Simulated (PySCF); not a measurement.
**C2H8BO2P: excited-state calculation**

C2H8BO2P, SMILES CCOB(O)P, computed with TDDFT mPW1PW91/def2-SVPD, vertical, gas phase, core orbitals frozen in the response (PySCF 2.14.0).

The geometry comes from this level: GFN2-xTB. It belongs to a series of runs on one base structure; here: mPW1PW91/def2-SVPD; 1 states.

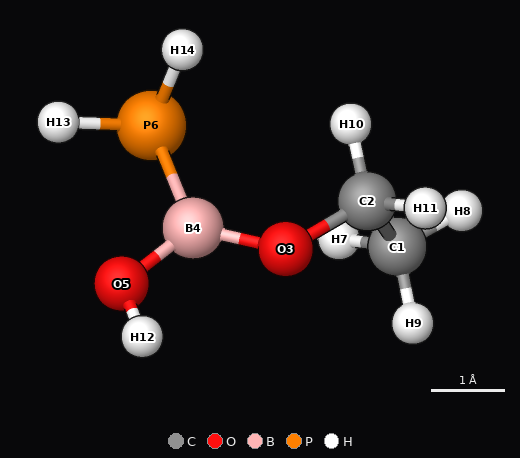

The input geometry (ball-and-stick view, seen at a tilt; atoms are numbered from 1 in the order of the input). Bond lengths as drawn: B–O 1.35 Å, B–P 1.94 Å, C–C 1.52 Å, C–H 1.09 to 1.10 Å, C–O 1.41 Å, H–O 0.96 Å and H–P 1.38 Å.

Key numbers:

- outcome: converged
- total energy: −597.453344 hartree
- HOMO: −7.26 eV
- LUMO: 0.12 eV
- dipole moment: 2.00 D
- mean polarisability: 72.77 a.u.
- lowest singlet excitation: 6.29 eV
- hardware: 1 CPU thread, shared host
- wall time: 38 s
- peak memory: 0.71 GiB

Remarks:

Settings noted for this run: mPW1PW91/def2-SVPD; 1 states.

Input file:
```
{"job": {"kind": "uv", "xc": "mPW1PW91", "basis": "def2-SVPD", "nstates": 1, "ntriplets": 5, "tda": false}, "charge": 0, "multiplicity": 1}
C      1.808390     0.840676    -0.022963
C      1.017098    -0.208527     0.747035
O      0.224228    -0.989387    -0.123077
B     -1.009406    -0.642300    -0.541382
O     -1.627078    -1.416514    -1.453767
P     -1.988888     0.933355     0.010640
H      1.120832     1.524685    -0.517445
H      2.439051     1.401753     0.660784
H      2.432219     0.364014    -0.775262
H      0.378816     0.285895     1.492486
H      1.689632    -0.905134     1.257861
H     -1.125729    -2.172342    -1.765862
H     -3.219902     0.431986    -0.354102
H     -2.139942     0.551369     1.333019
```

The first line tells a small driver script what to run in PySCF; the rest is the geometry in Å.

Command:
```bash
OMP_NUM_THREADS=1 python <driver script> task.json out
```

What the program printed:
```
coarse grid: 12016 points
cycle   1  E = -597.2467038001  dE =  6.315e-01  |g| = 7.883e-01  |ddm| = 4.857e+00
cycle   2  E = -597.1131058217  dE =  1.336e-01  |g| = 1.156e+00  |ddm| = 1.922e+00
cycle   3  E = -597.3663304803  dE = -2.532e-01  |g| = 7.563e-02  |ddm| = 1.076e+00
cycle   4  E = -597.3674751924  dE = -1.145e-03  |g| = 3.045e-02  |ddm| = 1.409e-01
cycle   5  E = -597.3676974169  dE = -2.222e-04  |g| = 7.969e-03  |ddm| = 5.115e-02
cycle   6  E = -597.3677088768  dE = -1.146e-05  |g| = 3.148e-03  |ddm| = 1.083e-02
cycle   7  E = -597.3677106520  dE = -1.775e-06  |g| = 6.769e-04  |ddm| = 3.296e-03
final grid: 110944 points
cycle   8  E = -597.4533346457  dE = -3.863e-05  |g| = 6.409e-03  |ddm| = 1.256e-01
cycle   9  E = -597.4533296512  dE =  4.994e-06  |g| = 8.286e-03  |ddm| = 1.700e-02
cycle  10  E = -597.4533436980  dE = -1.405e-05  |g| = 7.865e-04  |ddm| = 8.456e-03
cycle  11  E = -597.4533438338  dE = -1.358e-07  |g| = 1.923e-04  |ddm| = 1.298e-03
cycle  12  E = -597.4533438412  dE = -7.396e-09  |g| = 7.511e-05  |ddm| = 3.185e-04
cycle  13  E = -597.4533438423  dE = -1.103e-09  |g| = 2.693e-05  |ddm| = 1.098e-04
cycle  14  E = -597.4533438425  dE = -1.398e-10  |g| = 4.541e-06  |ddm| = 3.368e-05
```

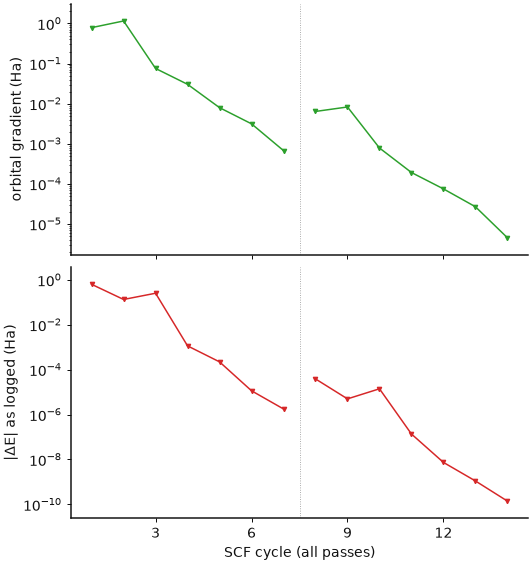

Convergence of the self-consistent field: orbital gradient and size of the energy change against the SCF cycle. The dotted line marks the change from a coarse to the final integration grid. The first 7 cycles use a coarse grid, the final grid takes over at cycle 8, and the field converges after 14 cycles in all.

```
converged SCF energy = -597.4533438425

Static polarisability (au): isotropic 72.773, principal 61.910 75.025 81.385

Singlet excitations
state   eV       nm        f      main configurations
  1   6.2877    197.2   0.01391   H->L 0.70, H->L+1 0.27

Triplet excitations (Tamm-Dancoff, eV): 5.5338 5.8622 6.2495 6.7000 7.2678
```

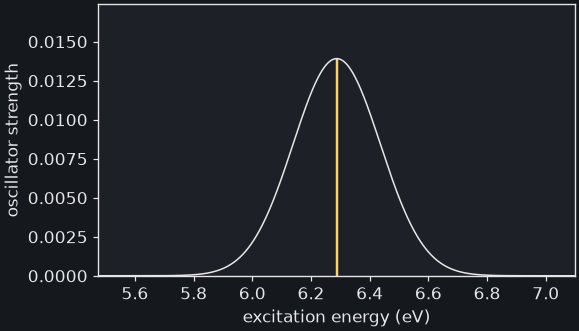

Computed excitations as sticks (degenerate states added up, dark ones marked on the axis), with a Gaussian envelope of 0.35 eV full width at half maximum, scaled to the tallest. Of the 1 states the lowest lies at 6.29 eV (f = 0.014); the strongest line is at 6.29 eV, or 197 nm (f = 0.014).

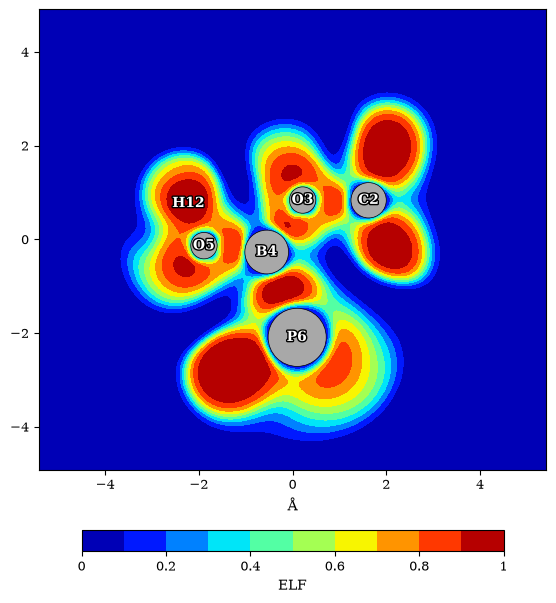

Electron localisation function on the plane of atoms B4, O5 and H12. Grey discs, where drawn, cover atomic cores. Atoms in the plane: C, O, B, P and H. C–O (1.41 Å): the ELF peaks at about 0.90 between the atoms, which marks a polar covalent bond.

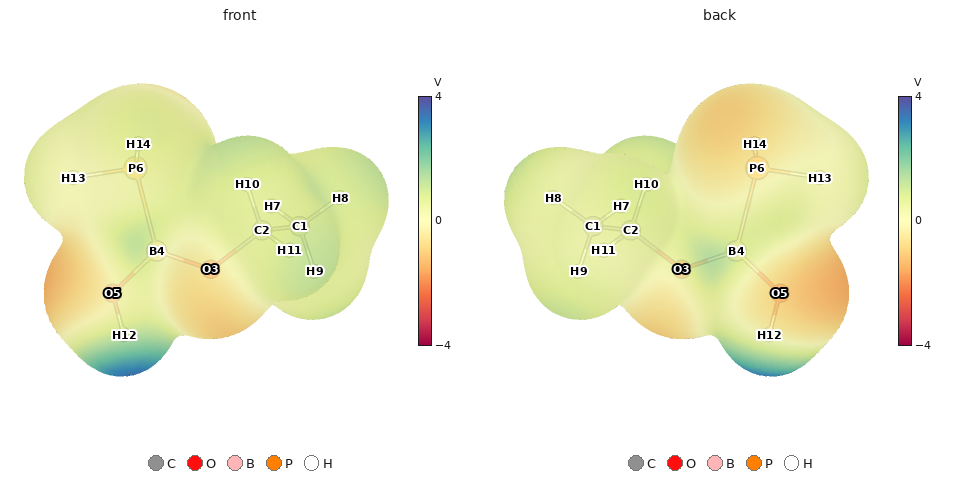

The molecular electrostatic potential painted on the density surface at 0.004 e/bohr³, seen face on and from behind; the colour scale runs from red (negative) to blue (positive).

Hardware: one thread of Intel Xeon Platinum 8259CL. The machine was shared with other jobs.
